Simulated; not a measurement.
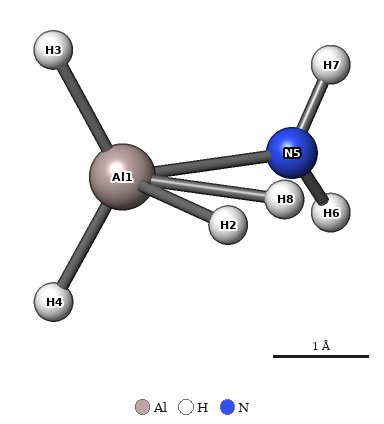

*The starting structure (ball-and-stick view, seen at a tilt; atoms are numbered from 1 in the order of the input). Sticks mark near contacts.*

Bond lengths as drawn: Al–H 1.59 to 1.86 Å, Al–N 1.93 Å and H–N 1.02 Å.

Molecular dynamics of AlNH₆ (part 1 of 3)

The run: molecular dynamics of AlNH₆. Method and program: RKS B3LYP-D4/cc-pVDZ.

It belongs to a series of runs on one base structure; here: dynamics from the highest image of the converged band. Figures and captions count atoms from 1; the log counts them from 0 in places.

## Input file
```yaml
crystal:
  periodic: [false, false, false]
  atoms:
    - { symbol: Al, position_ang: [0.023614, -0.346576, -0.067247] }
    - { symbol: H, position_ang: [-0.247716, 0.06317, 1.722406] }
    - { symbol: H, position_ang: [1.415726, 0.289332, -0.485635] }
    - { symbol: H, position_ang: [-1.359045, -0.104815, -0.809705] }
    - { symbol: "N", position_ang: [0.157951, -2.051451, 0.833374] }
    - { symbol: H, position_ang: [-0.574199, -2.759771, 0.775493] }
    - { symbol: H, position_ang: [1.057306, -2.509989, 0.983067] }
    - { symbol: H, position_ang: [-0.105636, -0.925998, 1.670948] }
basis:
  gaussian: { orbitals: cc-pVDZ }
hamiltonian:
  xc: b3lyp
  dispersion: d4
md:
  timestep: 0.5
  n_steps: 200
  ensemble: nve
  temperature: 100.0
  initial_velocities: maxwell_boltzmann
  seed: 4064
```

Hardware: 1 thread of Arm Neoverse V1, 24 GiB of memory available, shared host.

Launch command:
```bash
dft run input.yaml --threads 1 --pin off --max-ram 2048MiB --backend cpu --events-out ev --progress --plain --runs-dir out
```

## What the program printed
```
Engine: dft, aarch64-unknown-linux-gnu
Functional definition: B3LYP
  parameter a0 = 0.2
  parameter ax = 0.72
  parameter ac = 0.81
  exchange = (1 - a0 - ax)*slater_x + ax*b88_x + a0*exact_x
  correlation = (1 - ac)*vwn_rpa_c + ac*lyp_c
678 factors; integrals over basis functions are off by at most 5.0e-4 eV
mean field evaluation 1: about -8178.5312 eV, gradient 5.3e1 eV
mean field evaluation 2: about -8166.4807 eV, gradient 8.6e1 eV
mean field evaluation 4: about -8184.3354 eV, gradient 1.0e0 eV
mean field evaluation 8: about -8184.3404 eV, gradient 3.7e-3 eV
mean field -8184.34039157 eV, -300.7689618449 hartree, gradient 1.1e-5 eV, S^2 0.000000; 0 other end points of the search recorded, 0 dependent functions left out
the calculation of the forces begins
reference -8184.34064207 eV, -300.7689710508 hartree; 13, 13 occupied and 49, 49 virtual orbitals, 678 factors
md step     0: t =     0.00 fs  T =   100.0 K  F+E_penalty+E_count = -8184.49766039 eV  E_kin = 0.077556 eV  conserved = -8184.42010439 eV  (21 SCF iters)
these checks for a lower state are left out or cut short: starts, cluster_reference, orbital_swaps, neighbouring_geometries, increment
678 factors; integrals over basis functions are off by at most 5.0e-4 eV
mean field evaluation 16: about -8184.3380 eV, gradient 1.7e-2 eV
mean field -8184.33798487 eV, -300.7688734004 hartree, gradient 1.0e-5 eV, S^2 0.000000; 0 other end points of the search recorded, 0 dependent functions left out
the calculation of the forces begins
reference -8184.33823566 eV, -300.7688826168 hartree; 13, 13 occupied and 49, 49 virtual orbitals, 678 factors
md step     1: t =     0.50 fs  T =    96.7 K  F+E_penalty+E_count = -8184.49500862 eV  E_kin = 0.074970 eV  conserved = -8184.42003911 eV  (22 SCF iters)
[... from here on the SCF iterations and repeated set-up lines of each step are left out, up to the last step ...]
md step     2: t =     1.00 fs  T =    87.8 K  F+E_penalty+E_count = -8184.48795284 eV  E_kin = 0.068059 eV  conserved = -8184.41989427 eV  (22 SCF iters)
md step     3: t =     1.50 fs  T =    76.1 K  F+E_penalty+E_count = -8184.47872318 eV  E_kin = 0.058996 eV  conserved = -8184.41972683 eV  (22 SCF iters)
md step     4: t =     2.00 fs  T =    64.9 K  F+E_penalty+E_count = -8184.46993285 eV  E_kin = 0.050341 eV  conserved = -8184.41959180 eV  (20 SCF iters)
md step     5: t =     2.50 fs  T =    57.0 K  F+E_penalty+E_count = -8184.46370355 eV  E_kin = 0.044176 eV  conserved = -8184.41952763 eV  (20 SCF iters)
md step     6: t =     3.00 fs  T =    53.5 K  F+E_penalty+E_count = -8184.46104887 eV  E_kin = 0.041501 eV  conserved = -8184.41954824 eV  (20 SCF iters)
md step     7: t =     3.50 fs  T =    54.2 K  F+E_penalty+E_count = -8184.46164523 eV  E_kin = 0.042003 eV  conserved = -8184.41964208 eV  (20 SCF iters)
md step     8: t =     4.00 fs  T =    57.1 K  F+E_penalty+E_count = -8184.46402078 eV  E_kin = 0.044247 eV  conserved = -8184.41977381 eV  (22 SCF iters)
md step     9: t =     4.50 fs  T =    59.6 K  F+E_penalty+E_count = -8184.46612506 eV  E_kin = 0.046233 eV  conserved = -8184.41989168 eV  (22 SCF iters)
md step    10: t =     5.00 fs  T =    59.6 K  F+E_penalty+E_count = -8184.46614948 eV  E_kin = 0.046207 eV  conserved = -8184.41994265 eV  (22 SCF iters)
md step    11: t =     5.50 fs  T =    56.0 K  F+E_penalty+E_count = -8184.46334915 eV  E_kin = 0.043454 eV  conserved = -8184.41989509 eV  (22 SCF iters)
md step    12: t =     6.00 fs  T =    50.0 K  F+E_penalty+E_count = -8184.45851236 eV  E_kin = 0.038752 eV  conserved = -8184.41976061 eV  (22 SCF iters)
md step    13: t =     6.50 fs  T =    44.0 K  F+E_penalty+E_count = -8184.45375335 eV  E_kin = 0.034154 eV  conserved = -8184.41959943 eV  (22 SCF iters)
md step    14: t =     7.00 fs  T =    41.4 K  F+E_penalty+E_count = -8184.45156938 eV  E_kin = 0.032073 eV  conserved = -8184.41949631 eV  (20 SCF iters)
md step    15: t =     7.50 fs  T =    43.9 K  F+E_penalty+E_count = -8184.45354700 eV  E_kin = 0.034034 eV  conserved = -8184.41951276 eV  (20 SCF iters)
md step    16: t =     8.00 fs  T =    51.3 K  F+E_penalty+E_count = -8184.45943147 eV  E_kin = 0.039784 eV  conserved = -8184.41964785 eV  (22 SCF iters)
md step    17: t =     8.50 fs  T =    61.0 K  F+E_penalty+E_count = -8184.46714267 eV  E_kin = 0.047305 eV  conserved = -8184.41983747 eV  (22 SCF iters)
md step    18: t =     9.00 fs  T =    69.3 K  F+E_penalty+E_count = -8184.47374852 eV  E_kin = 0.053756 eV  conserved = -8184.41999273 eV  (22 SCF iters)
md step    19: t =     9.50 fs  T =    73.2 K  F+E_penalty+E_count = -8184.47682218 eV  E_kin = 0.056773 eV  conserved = -8184.42004881 eV  (22 SCF iters)
md step    20: t =    10.00 fs  T =    71.5 K  F+E_penalty+E_count = -8184.47545599 eV  E_kin = 0.055465 eV  conserved = -8184.41999079 eV  (22 SCF iters)
md step    21: t =    10.50 fs  T =    65.3 K  F+E_penalty+E_count = -8184.47052277 eV  E_kin = 0.050674 eV  conserved = -8184.41984907 eV  (22 SCF iters)
md step    22: t =    11.00 fs  T =    57.4 K  F+E_penalty+E_count = -8184.46422659 eV  E_kin = 0.044549 eV  conserved = -8184.41967793 eV  (22 SCF iters)
md step    23: t =    11.50 fs  T =    51.2 K  F+E_penalty+E_count = -8184.45926139 eV  E_kin = 0.039729 eV  conserved = -8184.41953256 eV  (22 SCF iters)
md step    24: t =    12.00 fs  T =    49.6 K  F+E_penalty+E_count = -8184.45793452 eV  E_kin = 0.038481 eV  conserved = -8184.41945396 eV  (22 SCF iters)
md step    25: t =    12.50 fs  T =    54.2 K  F+E_penalty+E_count = -8184.46150967 eV  E_kin = 0.042049 eV  conserved = -8184.41946051 eV  (22 SCF iters)
md step    26: t =    13.00 fs  T =    64.9 K  F+E_penalty+E_count = -8184.46990820 eV  E_kin = 0.050363 eV  conserved = -8184.41954552 eV  (22 SCF iters)
md step    27: t =    13.50 fs  T =    80.1 K  F+E_penalty+E_count = -8184.48181872 eV  E_kin = 0.062140 eV  conserved = -8184.41967822 eV  (22 SCF iters)
md step    28: t =    14.00 fs  T =    97.2 K  F+E_penalty+E_count = -8184.49519687 eV  E_kin = 0.075388 eV  conserved = -8184.41980910 eV  (22 SCF iters)
md step    29: t =    14.50 fs  T =   113.7 K  F+E_penalty+E_count = -8184.50805174 eV  E_kin = 0.088168 eV  conserved = -8184.41988340 eV  (22 SCF iters)
md step    30: t =    15.00 fs  T =   128.2 K  F+E_penalty+E_count = -8184.51929226 eV  E_kin = 0.099428 eV  conserved = -8184.41986400 eV  (22 SCF iters)
md step    31: t =    15.50 fs  T =   141.2 K  F+E_penalty+E_count = -8184.52928577 eV  E_kin = 0.109532 eV  conserved = -8184.41975343 eV  (22 SCF iters)
md step    32: t =    16.00 fs  T =   155.0 K  F+E_penalty+E_count = -8184.53978942 eV  E_kin = 0.120186 eV  conserved = -8184.41960307 eV  (22 SCF iters)
md step    33: t =    16.50 fs  T =   172.3 K  F+E_penalty+E_count = -8184.55314211 eV  E_kin = 0.133649 eV  conserved = -8184.41949290 eV  (22 SCF iters)
md step    34: t =    17.00 fs  T =   195.4 K  F+E_penalty+E_count = -8184.57103902 eV  E_kin = 0.151552 eV  conserved = -8184.41948740 eV  (22 SCF iters)
md step    35: t =    17.50 fs  T =   224.3 K  F+E_penalty+E_count = -8184.59355908 eV  E_kin = 0.173965 eV  conserved = -8184.41959434 eV  (22 SCF iters)
md step    36: t =    18.00 fs  T =   257.0 K  F+E_penalty+E_count = -8184.61904997 eV  E_kin = 0.199290 eV  conserved = -8184.41975984 eV  (22 SCF iters)
md step    37: t =    18.50 fs  T =   290.2 K  F+E_penalty+E_count = -8184.64494602 eV  E_kin = 0.225043 eV  conserved = -8184.41990275 eV  (22 SCF iters, 3 dispersion substeps)
md step    38: t =    19.00 fs  T =   321.1 K  F+E_penalty+E_count = -8184.66900924 eV  E_kin = 0.249047 eV  conserved = -8184.41996175 eV  (22 SCF iters, 3 dispersion substeps)
md step    39: t =    19.50 fs  T =   348.6 K  F+E_penalty+E_count = -8184.69029133 eV  E_kin = 0.270370 eV  conserved = -8184.41992153 eV  (23 SCF iters, 3 dispersion substeps)
md step    40: t =    20.00 fs  T =   373.4 K  F+E_penalty+E_count = -8184.70940070 eV  E_kin = 0.289591 eV  conserved = -8184.41980975 eV  (22 SCF iters, 3 dispersion substeps)
md step    41: t =    20.50 fs  T =   397.7 K  F+E_penalty+E_count = -8184.72810053 eV  E_kin = 0.308425 eV  conserved = -8184.41967521 eV  (22 SCF iters, 3 dispersion substeps)
md step    42: t =    21.00 fs  T =   424.2 K  F+E_penalty+E_count = -8184.74855396 eV  E_kin = 0.328988 eV  conserved = -8184.41956594 eV  (22 SCF iters, 3 dispersion substeps)
md step    43: t =    21.50 fs  T =   455.2 K  F+E_penalty+E_count = -8184.77255945 eV  E_kin = 0.353044 eV  conserved = -8184.41951543 eV  (21 SCF iters, 3 dispersion substeps)
md step    44: t =    22.00 fs  T =   491.8 K  F+E_penalty+E_count = -8184.80099721 eV  E_kin = 0.381458 eV  conserved = -8184.41953931 eV  (22 SCF iters, 3 dispersion substeps)
md step    45: t =    22.50 fs  T =   533.7 K  F+E_penalty+E_count = -8184.83356213 eV  E_kin = 0.413927 eV  conserved = -8184.41963561 eV  (22 SCF iters, 3 dispersion substeps)
md step    46: t =    23.00 fs  T =   578.9 K  F+E_penalty+E_count = -8184.86879211 eV  E_kin = 0.449008 eV  conserved = -8184.41978394 eV  (22 SCF iters, 3 dispersion substeps)
md step    47: t =    23.50 fs  T =   624.7 K  F+E_penalty+E_count = -8184.90440423 eV  E_kin = 0.484460 eV  conserved = -8184.41994424 eV  (22 SCF iters, 3 dispersion substeps)
md step    48: t =    24.00 fs  T =   667.8 K  F+E_penalty+E_count = -8184.93794621 eV  E_kin = 0.517885 eV  conserved = -8184.42006109 eV  (22 SCF iters, 3 dispersion substeps)
md step    49: t =    24.50 fs  T =   706.0 K  F+E_penalty+E_count = -8184.96766339 eV  E_kin = 0.547579 eV  conserved = -8184.42008424 eV  (22 SCF iters, 3 dispersion substeps)
md step    50: t =    25.00 fs  T =   739.2 K  F+E_penalty+E_count = -8184.99325961 eV  E_kin = 0.573260 eV  conserved = -8184.41999913 eV  (22 SCF iters, 3 dispersion substeps)
md step    51: t =    25.50 fs  T =   768.8 K  F+E_penalty+E_count = -8185.01609080 eV  E_kin = 0.596243 eV  conserved = -8184.41984757 eV  (22 SCF iters, 3 dispersion substeps)
md step    52: t =    26.00 fs  T =   797.9 K  F+E_penalty+E_count = -8185.03849892 eV  E_kin = 0.618784 eV  conserved = -8184.41971538 eV  (22 SCF iters, 3 dispersion substeps)
md step    53: t =    26.50 fs  T =   828.8 K  F+E_penalty+E_count = -8185.06250009 eV  E_kin = 0.642816 eV  conserved = -8184.41968445 eV  (21 SCF iters, 3 dispersion substeps)
md step    54: t =    27.00 fs  T =   862.3 K  F+E_penalty+E_count = -8185.08854963 eV  E_kin = 0.668769 eV  conserved = -8184.41978070 eV  (21 SCF iters, 3 dispersion substeps)
md step    55: t =    27.50 fs  T =   896.4 K  F+E_penalty+E_count = -8185.11515087 eV  E_kin = 0.695192 eV  conserved = -8184.41995871 eV  (21 SCF iters, 3 dispersion substeps)
md step    56: t =    28.00 fs  T =   927.6 K  F+E_penalty+E_count = -8185.13954052 eV  E_kin = 0.719408 eV  conserved = -8184.42013259 eV  (21 SCF iters, 3 dispersion substeps)
md step    57: t =    28.50 fs  T =   952.6 K  F+E_penalty+E_count = -8185.15900224 eV  E_kin = 0.738777 eV  conserved = -8184.42022481 eV  (21 SCF iters, 3 dispersion substeps)
md step    58: t =    29.00 fs  T =   969.5 K  F+E_penalty+E_count = -8185.17207272 eV  E_kin = 0.751873 eV  conserved = -8184.42019996 eV  (21 SCF iters, 3 dispersion substeps)
md step    59: t =    29.50 fs  T =   978.7 K  F+E_penalty+E_count = -8185.17911402 eV  E_kin = 0.759043 eV  conserved = -8184.42007111 eV  (21 SCF iters, 3 dispersion substeps)
md step    60: t =    30.00 fs  T =   982.8 K  F+E_penalty+E_count = -8185.18212818 eV  E_kin = 0.762240 eV  conserved = -8184.41988848 eV  (21 SCF iters, 3 dispersion substeps)
md step    61: t =    30.50 fs  T =   985.4 K  F+E_penalty+E_count = -8185.18397282 eV  E_kin = 0.764251 eV  conserved = -8184.41972161 eV  (23 SCF iters, 3 dispersion substeps)
md step    62: t =    31.00 fs  T =   989.8 K  F+E_penalty+E_count = -8185.18726279 eV  E_kin = 0.767626 eV  conserved = -8184.41963675 eV  (21 SCF iters, 3 dispersion substeps)
md step    63: t =    31.50 fs  T =   997.5 K  F+E_penalty+E_count = -8185.19332426 eV  E_kin = 0.773652 eV  conserved = -8184.41967272 eV  (21 SCF iters, 3 dispersion substeps)
md step    64: t =    32.00 fs  T =  1008.0 K  F+E_penalty+E_count = -8185.20160147 eV  E_kin = 0.781782 eV  conserved = -8184.41981973 eV  (22 SCF iters, 3 dispersion substeps)
md step    65: t =    32.50 fs  T =  1018.4 K  F+E_penalty+E_count = -8185.20981745 eV  E_kin = 0.789798 eV  conserved = -8184.42001987 eV  (22 SCF iters, 3 dispersion substeps)
md step    66: t =    33.00 fs  T =  1024.7 K  F+E_penalty+E_count = -8185.21488100 eV  E_kin = 0.794691 eV  conserved = -8184.42018969 eV  (22 SCF iters, 3 dispersion substeps)
md step    67: t =    33.50 fs  T =  1023.7 K  F+E_penalty+E_count = -8185.21419231 eV  E_kin = 0.793939 eV  conserved = -8184.42025360 eV  (22 SCF iters, 3 dispersion substeps)
md step    68: t =    34.00 fs  T =  1014.3 K  F+E_penalty+E_count = -8185.20681394 eV  E_kin = 0.786637 eV  conserved = -8184.42017670 eV  (22 SCF iters, 3 dispersion substeps)
md step    69: t =    34.50 fs  T =   998.0 K  F+E_penalty+E_count = -8185.19399314 eV  E_kin = 0.774008 eV  conserved = -8184.41998500 eV  (22 SCF iters, 3 dispersion substeps)
md step    70: t =    35.00 fs  T =   978.6 K  F+E_penalty+E_count = -8185.17873169 eV  E_kin = 0.758969 eV  conserved = -8184.41976241 eV  (22 SCF iters, 3 dispersion substeps)
md step    71: t =    35.50 fs  T =   960.4 K  F+E_penalty+E_count = -8185.16447955 eV  E_kin = 0.744865 eV  conserved = -8184.41961459 eV  (21 SCF iters, 3 dispersion substeps)
md step    72: t =    36.00 fs  T =   946.3 K  F+E_penalty+E_count = -8185.15352184 eV  E_kin = 0.733911 eV  conserved = -8184.41961048 eV  (22 SCF iters, 3 dispersion substeps)
md step    73: t =    36.50 fs  T =   936.4 K  F+E_penalty+E_count = -8185.14594236 eV  E_kin = 0.726205 eV  conserved = -8184.41973767 eV  (22 SCF iters, 3 dispersion substeps)
md step    74: t =    37.00 fs  T =   928.2 K  F+E_penalty+E_count = -8185.13982065 eV  E_kin = 0.719913 eV  conserved = -8184.41990801 eV  (22 SCF iters, 3 dispersion substeps)
md step    75: t =    37.50 fs  T =   918.8 K  F+E_penalty+E_count = -8185.13256652 eV  E_kin = 0.712553 eV  conserved = -8184.42001395 eV  (22 SCF iters, 3 dispersion substeps)
md step    76: t =    38.00 fs  T =   905.9 K  F+E_penalty+E_count = -8185.12255264 eV  E_kin = 0.702559 eV  conserved = -8184.41999397 eV  (21 SCF iters, 3 dispersion substeps)
md step    77: t =    38.50 fs  T =   889.9 K  F+E_penalty+E_count = -8185.11006668 eV  E_kin = 0.690205 eV  conserved = -8184.41986166 eV  (21 SCF iters, 3 dispersion substeps)
md step    78: t =    39.00 fs  T =   873.5 K  F+E_penalty+E_count = -8185.09713937 eV  E_kin = 0.677456 eV  conserved = -8184.41968294 eV  (21 SCF iters, 3 dispersion substeps)
md step    79: t =    39.50 fs  T =   860.1 K  F+E_penalty+E_count = -8185.08655312 eV  E_kin = 0.667022 eV  conserved = -8184.41953067 eV  (21 SCF iters, 3 dispersion substeps)
md step    80: t =    40.00 fs  T =   852.6 K  F+E_penalty+E_count = -8185.08071262 eV  E_kin = 0.661262 eV  conserved = -8184.41945076 eV  (21 SCF iters, 3 dispersion substeps)
md step    81: t =    40.50 fs  T =   852.9 K  F+E_penalty+E_count = -8185.08090601 eV  E_kin = 0.661451 eV  conserved = -8184.41945503 eV  (21 SCF iters, 3 dispersion substeps)
md step    82: t =    41.00 fs  T =   860.7 K  F+E_penalty+E_count = -8185.08708114 eV  E_kin = 0.667547 eV  conserved = -8184.41953416 eV  (22 SCF iters, 3 dispersion substeps)
md step    83: t =    41.50 fs  T =   874.6 K  F+E_penalty+E_count = -8185.09798119 eV  E_kin = 0.678315 eV  conserved = -8184.41966661 eV  (23 SCF iters, 3 dispersion substeps)
md step    84: t =    42.00 fs  T =   891.8 K  F+E_penalty+E_count = -8185.11149550 eV  E_kin = 0.691676 eV  conserved = -8184.41981965 eV  (22 SCF iters, 3 dispersion substeps)
md step    85: t =    42.50 fs  T =   909.3 K  F+E_penalty+E_count = -8185.12519442 eV  E_kin = 0.705245 eV  conserved = -8184.41994940 eV  (22 SCF iters, 3 dispersion substeps)
md step    86: t =    43.00 fs  T =   924.5 K  F+E_penalty+E_count = -8185.13702894 eV  E_kin = 0.717019 eV  conserved = -8184.42001023 eV  (22 SCF iters, 3 dispersion substeps)
md step    87: t =    43.50 fs  T =   936.2 K  F+E_penalty+E_count = -8185.14603257 eV  E_kin = 0.726056 eV  conserved = -8184.41997682 eV  (22 SCF iters, 3 dispersion substeps)
md step    88: t =    44.00 fs  T =   944.9 K  F+E_penalty+E_count = -8185.15269391 eV  E_kin = 0.732829 eV  conserved = -8184.41986519 eV  (22 SCF iters, 3 dispersion substeps)
md step    89: t =    44.50 fs  T =   952.8 K  F+E_penalty+E_count = -8185.15869172 eV  E_kin = 0.738957 eV  conserved = -8184.41973442 eV  (22 SCF iters, 3 dispersion substeps)
md step    90: t =    45.00 fs  T =   962.3 K  F+E_penalty+E_count = -8185.16598709 eV  E_kin = 0.746328 eV  conserved = -8184.41965909 eV  (22 SCF iters, 3 dispersion substeps)
md step    91: t =    45.50 fs  T =   974.8 K  F+E_penalty+E_count = -8185.17570161 eV  E_kin = 0.756017 eV  conserved = -8184.41968478 eV  (22 SCF iters, 3 dispersion substeps)
md step    92: t =    46.00 fs  T =   989.8 K  F+E_penalty+E_count = -8185.18742564 eV  E_kin = 0.767624 eV  conserved = -8184.41980194 eV  (23 SCF iters, 3 dispersion substeps)
md step    93: t =    46.50 fs  T =  1004.9 K  F+E_penalty+E_count = -8185.19935151 eV  E_kin = 0.779397 eV  conserved = -8184.41995500 eV  (22 SCF iters, 3 dispersion substeps)
md step    94: t =    47.00 fs  T =  1017.4 K  F+E_penalty+E_count = -8185.20911518 eV  E_kin = 0.789041 eV  conserved = -8184.42007376 eV  (22 SCF iters, 3 dispersion substeps)
md step    95: t =    47.50 fs  T =  1024.8 K  F+E_penalty+E_count = -8185.21487185 eV  E_kin = 0.794765 eV  conserved = -8184.42010697 eV  (22 SCF iters, 3 dispersion substeps)
md step    96: t =    48.00 fs  T =  1026.4 K  F+E_penalty+E_count = -8185.21609893 eV  E_kin = 0.796058 eV  conserved = -8184.42004127 eV  (22 SCF iters, 3 dispersion substeps)
md step    97: t =    48.50 fs  T =  1023.7 K  F+E_penalty+E_count = -8185.21381760 eV  E_kin = 0.793914 eV  conserved = -8184.41990344 eV  (22 SCF iters, 3 dispersion substeps)
md step    98: t =    49.00 fs  T =  1019.2 K  F+E_penalty+E_count = -8185.21017839 eV  E_kin = 0.790429 eV  conserved = -8184.41974938 eV  (22 SCF iters, 3 dispersion substeps)
md step    99: t =    49.50 fs  T =  1016.0 K  F+E_penalty+E_count = -8185.20758876 eV  E_kin = 0.787947 eV  conserved = -8184.41964161 eV  (22 SCF iters, 3 dispersion substeps)
md step   100: t =    50.00 fs  T =  1016.2 K  F+E_penalty+E_count = -8185.20772561 eV  E_kin = 0.788099 eV  conserved = -8184.41962688 eV  (22 SCF iters, 3 dispersion substeps)
md step   101: t =    50.50 fs  T =  1020.0 K  F+E_penalty+E_count = -8185.21079677 eV  E_kin = 0.791078 eV  conserved = -8184.41971884 eV  (23 SCF iters, 3 dispersion substeps)
md step   102: t =    51.00 fs  T =  1025.6 K  F+E_penalty+E_count = -8185.21532843 eV  E_kin = 0.795437 eV  conserved = -8184.41989098 eV  (22 SCF iters, 3 dispersion substeps)
md step   103: t =    51.50 fs  T =  1029.6 K  F+E_penalty+E_count = -8185.21859660 eV  E_kin = 0.798517 eV  conserved = -8184.42007989 eV  (22 SCF iters, 3 dispersion substeps)
md step   104: t =    52.00 fs  T =  1028.2 K  F+E_penalty+E_count = -8185.21763308 eV  E_kin = 0.797429 eV  conserved = -8184.42020399 eV  (23 SCF iters, 3 dispersion substeps)
```

Timing: the B3LYP-D4/cc-pVDZ dynamics run behind this (8 atoms in its input) took 6.2 min (wall time) on one thread of Arm Neoverse V1. The machine was shared, so the time is rough. The program was a development build.
